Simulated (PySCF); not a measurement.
## What a change does: NMR shielding calculation on Al5P5

System: Al5P5.
Method of the first run: GIAO PBE0/pcSseg-1 NMR shielding, non-relativistic, gas phase (PySCF 2.14.0).

The geometry comes from this level: GFN1-xTB. Text and figures count atoms from 1; the logs count them from 0 in places.

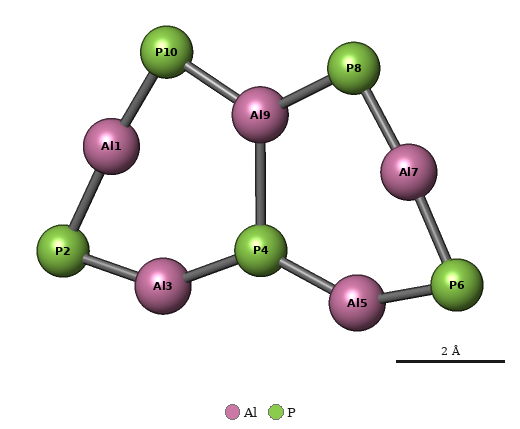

Figure 1. The input geometry (ball-and-stick view, seen at a tilt; atoms are numbered from 1 in the order of the input). Sticks mark near contacts. Bond lengths as drawn: Al–P 2.22 to 2.56 Å.

Input, the first run:
```
{"job": {"kind": "nmr", "xc": "PBE0", "basis": "pcSseg-1"}, "charge": 0, "multiplicity": 1}
Al    -2.122311    -1.796900     1.734997
P     -0.846753    -3.031479     3.197786
Al     0.643571    -1.849501     2.060647
P      0.949700    -0.334770     0.416829
Al     2.692665     0.739342    -0.531887
P      3.309978     2.220640    -2.060582
Al     1.017226     2.169472    -2.236635
P     -1.193069     1.974113    -2.246446
Al    -1.283377     0.428326    -0.586881
P     -3.167630    -0.519243     0.252172
```

The first line tells a small driver script what to run in PySCF; the rest is the geometry in Å.

Command:
```bash
OMP_NUM_THREADS=1 python <driver script> task.json out
```

Hardware: 1 CPU thread, shared host.

Output (the first run):
```
coarse grid: 16240 points
cycle   1  E = -2917.4943502040  dE =  1.235e+00  |g| = 6.461e-01  |ddm| = 4.044e+00
cycle   2  E = -2915.5206174030  dE =  1.974e+00  |g| = 2.025e+00  |ddm| = 4.517e+00
cycle   3  E = -2917.6095342519  dE = -2.089e+00  |g| = 4.030e-01  |ddm| = 3.977e+00
cycle   4  E = -2917.6719752469  dE = -6.244e-02  |g| = 1.798e-01  |ddm| = 9.323e-01
cycle   5  E = -2917.6800410807  dE = -8.066e-03  |g| = 1.191e-01  |ddm| = 4.121e-01
cycle   6  E = -2917.6859644069  dE = -5.923e-03  |g| = 2.086e-02  |ddm| = 1.988e-01
cycle   7  E = -2917.6861664249  dE = -2.020e-04  |g| = 6.012e-03  |ddm| = 4.274e-02
cycle   8  E = -2917.6861796661  dE = -1.324e-05  |g| = 2.331e-03  |ddm| = 1.411e-02
cycle   9  E = -2917.6861817994  dE = -2.133e-06  |g| = 4.949e-04  |ddm| = 4.607e-03
final grid: 119080 points
cycle  10  E = -2917.7401521440  dE = -2.240e-05  |g| = 4.082e-03  |ddm| = 2.672e-02
cycle  11  E = -2917.7401418730  dE =  1.027e-05  |g| = 6.494e-03  |ddm| = 1.529e-02
cycle  12  E = -2917.7401565027  dE = -1.463e-05  |g| = 1.517e-03  |ddm| = 1.175e-02
cycle  13  E = -2917.7401574629  dE = -9.603e-07  |g| = 2.197e-04  |ddm| = 2.590e-03
cycle  14  E = -2917.7401574740  dE = -1.113e-08  |g| = 1.134e-04  |ddm| = 4.137e-04
cycle  15  E = -2917.7401574785  dE = -4.476e-09  |g| = 5.947e-05  |ddm| = 2.772e-04
cycle  16  E = -2917.7401574801  dE = -1.543e-09  |g| = 1.159e-05  |ddm| = 1.076e-04
cycle  17  E = -2917.7401574801  dE = -5.275e-11  |g| = 3.849e-06  |ddm| = 2.582e-05
converged SCF energy = -2917.7401574801

GIAO shielding tensors (ppm)
atom      isotropic    diamagn.    paramagn.     s11        s22        s33       span
  0 Al     227.129     800.961    -573.832    -42.850     29.044    695.193    738.043
  1 P      335.548     969.203    -633.655    102.408    315.143    589.093    486.685
  2 Al     323.975     801.415    -477.440     80.820    154.723    736.382    655.562
  3 P      484.110     980.442    -496.331    175.225    444.151    832.956    657.731
  4 Al     324.037     801.410    -477.373     80.947    154.719    736.444    655.497
  5 P      335.454     969.202    -633.748    102.450    314.991    588.921    486.471
  6 Al     227.093     800.963    -573.870    -42.967     29.015    695.231    738.198
  7 P      440.847     971.069    -530.222    248.179    492.431    581.933    333.754
  8 Al     423.331     801.190    -377.859    116.940    538.012    615.040    498.100
  9 P      440.808     971.068    -530.260    247.876    492.367    582.180    334.304
```

The input of the second run differs as follows (lines with − go, lines with + come):
```diff
-"xc": "PBE0"
+"xc": "OPBE"
+"pop": true
```

Predict how the results change.

The total energies belong to different methods, so their difference says nothing on which is more stable or more accurate. The HOMO goes from −5.87 to −5.12 eV. The LUMO goes from −4.03 to −4.52 eV. The dipole moment goes from 7.27 to 6.58 D. Of all shieldings, the largest change is that of Al3 and Al5, by +48.8 ppm. The functional changes from PBE0 to OPBE. Exact exchange removes part of the self-interaction error of semilocal functionals, which pushes filled and empty levels apart. The SCF takes 21 iterations against 17.

Output (the second run):
```
coarse grid: 16240 points
cycle   1  E = -2918.2454295760  dE =  1.149e+00  |g| = 7.048e-01  |ddm| = 4.312e+00
cycle   2  E = -2913.8312087320  dE =  4.414e+00  |g| = 2.836e+00  |ddm| = 5.681e+00
cycle   3  E = -2918.2752432375  dE = -4.444e+00  |g| = 6.974e-01  |ddm| = 5.048e+00
cycle   4  E = -2917.8972513944  dE =  3.780e-01  |g| = 9.068e-01  |ddm| = 2.823e+00
cycle   5  E = -2918.4858734872  dE = -5.886e-01  |g| = 1.246e-01  |ddm| = 2.463e+00
cycle   6  E = -2918.4868031340  dE = -9.296e-04  |g| = 1.317e-01  |ddm| = 3.302e-01
cycle   7  E = -2918.4935271573  dE = -6.724e-03  |g| = 3.656e-02  |ddm| = 2.394e-01
cycle   8  E = -2918.4938898074  dE = -3.627e-04  |g| = 2.335e-02  |ddm| = 9.859e-02
cycle   9  E = -2918.4941309229  dE = -2.411e-04  |g| = 5.125e-03  |ddm| = 4.472e-02
cycle  10  E = -2918.4941369914  dE = -6.069e-06  |g| = 3.400e-03  |ddm| = 1.318e-02
cycle  11  E = -2918.4941414909  dE = -4.500e-06  |g| = 1.193e-03  |ddm| = 7.181e-03
final grid: 119080 points
cycle  12  E = -2918.5729120238  dE = -1.291e-04  |g| = 3.117e-02  |ddm| = 9.850e-02
cycle  13  E = -2918.5713176587  dE =  1.594e-03  |g| = 6.663e-02  |ddm| = 1.446e-01
cycle  14  E = -2918.5729205953  dE = -1.603e-03  |g| = 2.291e-02  |ddm| = 1.442e-01
cycle  15  E = -2918.5731541187  dE = -2.335e-04  |g| = 5.987e-03  |ddm| = 4.801e-02
cycle  16  E = -2918.5731661023  dE = -1.198e-05  |g| = 2.693e-03  |ddm| = 1.262e-02
cycle  17  E = -2918.5731692319  dE = -3.130e-06  |g| = 7.995e-04  |ddm| = 5.480e-03
cycle  18  E = -2918.5731695042  dE = -2.723e-07  |g| = 2.928e-04  |ddm| = 1.590e-03
cycle  19  E = -2918.5731695376  dE = -3.344e-08  |g| = 1.011e-04  |ddm| = 6.027e-04
cycle  20  E = -2918.5731695415  dE = -3.890e-09  |g| = 4.097e-05  |ddm| = 2.142e-04
cycle  21  E = -2918.5731695422  dE = -7.240e-10  |g| = 8.271e-06  |ddm| = 7.817e-05
converged SCF energy = -2918.5731695422

GIAO shielding tensors (ppm)
atom      isotropic    diamagn.    paramagn.     s11        s22        s33       span
  0 Al     270.429     801.105    -530.676     36.298     91.161    683.829    647.531
  1 P      358.556     969.551    -610.994    163.932    334.223    577.513    413.581
  2 Al     372.788     801.394    -428.606    167.754    216.516    734.095    566.341
  3 P      501.502     980.076    -478.574    184.385    473.193    846.928    662.543
  4 Al     372.859     801.389    -428.530    167.906    216.535    734.136    566.230
  5 P      358.475     969.550    -611.074    163.984    334.124    577.317    413.333
  6 Al     270.394     801.108    -530.714     36.185     91.122    683.876    647.691
  7 P      400.816     971.403    -570.587    113.858    494.988    593.601    479.742
  8 Al     467.545     801.174    -333.629    197.109    556.180    649.345    452.236
  9 P      400.744     971.402    -570.658    113.454    494.950    593.829    480.375
```

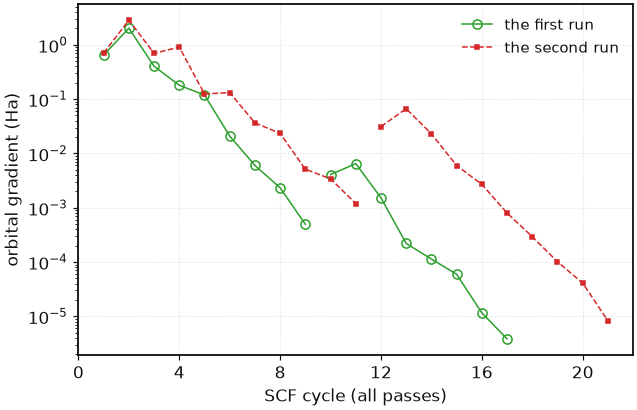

Figure 2. Convergence of the two runs: orbital gradient against the SCF cycle. A break in a curve parts two SCF passes (coarse and final grid). The first run takes 17 cycles in all, and the second run takes 21.

The two runs side by side:

```tsv
quantity	the first run	the second run
outcome	converged	converged
total energy (hartree)	−2917.740157	−2918.573170
HOMO (eV)	−5.87	−5.12
LUMO (eV)	−4.03	−4.52
dipole moment (D)	7.27	6.58
shielding of Al1 (ppm)	227.1	270.4
shielding of Al3 (ppm)	324.0	372.8
shielding of Al5 (ppm)	324.0	372.9
shielding of Al7 (ppm)	227.1	270.4
shielding of P8 (ppm)	440.8	400.8
shielding of Al9 (ppm)	423.3	467.5
shielding of P10 (ppm)	440.8	400.7
SCF iterations	17	21
basis functions	240	240
wall time (shared host)	1.8 min	2.2 min
```

Hardware for the timed runs behind this: one thread of Intel Xeon at 2.7 GHz. The machines were shared with other jobs.
